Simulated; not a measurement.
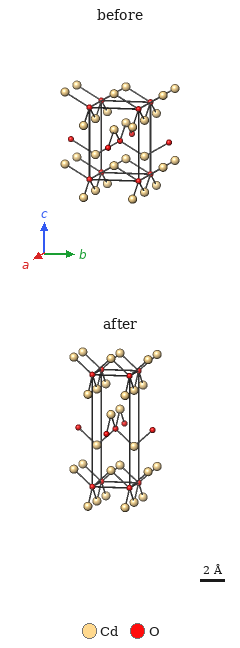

The structure of solid Cd₂O (built on the tetragonal zirconia_137 type) (coarse preliminary run) before (top) and after (bottom) a relaxation, at one scale.

A ball-and-stick model of the cell of the calculation, seen slightly off an axis.

Case: anti-tetragonal zirconia type (P4_2/nmc, No. 137).

All numbers below come from DFT r2SCAN, scalar-relativistic, plane waves, PAW.

Input
```yaml
crystal:
  lattice:
    - [4.3446361841, 0.0, 0.0]
    - [0.0, 4.3446361841, 0.0]
    - [0.0, 0.0, 6.2546040225]
  atoms:
    - { symbol: Cd, position: [0.0, 0.5, 0.203] }
    - { symbol: Cd, position: [0.0, 0.5, 0.703] }
    - { symbol: Cd, position: [0.5, 0.0, 0.297] }
    - { symbol: Cd, position: [0.5, 0.0, 0.797] }
    - { symbol: O, position: [0.0, 0.0, 0.0] }
    - { symbol: O, position: [0.5, 0.5, 0.5] }
basis:
  ecutwfc: 500
kpoints:
  mp_grid: { grid: [4, 4, 4] }
hamiltonian:
  xc: r2scan
scf:
  occupations: { method: gaussian, width: 0.1 }
  lower_state_search: "off"
output:
  forces: true
  stress: true
  eigenvalues: true
relax:
  adjacent_minimum: "off"
  f_tol: 0.04
  max_steps: 70
  cell: { stress_tol: 0.4 }
```

Command:
```bash
dft run input.yaml --threads 1 --pin off --max-ram 2560MiB --backend cpu --events-out ev --progress --plain --runs-dir out
```

Question: Describe what moved and what it gained.

Answer: After 17 accepted moves (20 points after the start) the energy has fallen by 401 meV per atom. Largest force component: 0.3 eV/Å at the start, 0.0027 eV/Å at the end. The pressure goes from −8.65 to 0.11 GPa. The line search rejected the trial step at point 12 of the run, counted from 0. The SCF was repeated twice at an unchanged geometry on a basis and grid sized afresh for the cell, which shifted the energy by 38.0 meV per atom at most. The largest moves relative to the cell, 0.50 Å, are those of Cd1, Cd2, Cd3 and Cd4. Cd1 goes along −c. O stays in place. Cell: a = b 4.345 → 3.291 Å (−24.2 %), c 6.255 → 9.738 Å (+55.7 %). Volume −10.7 %. Near-neighbour distances that change, for instance: Cd1–O5 2.516 → 2.208 Å. Bond angles that change, for instance: O5–Cd1–O5 119.4° → 96.3°, Cd1–O5–Cd1 119.4° → 96.3°, Cd1–O5–Cd4 104.8° → 116.4°. The space group stays P4_2/nmc (No. 137). The run took roughly 10 core-minutes on a shared host.
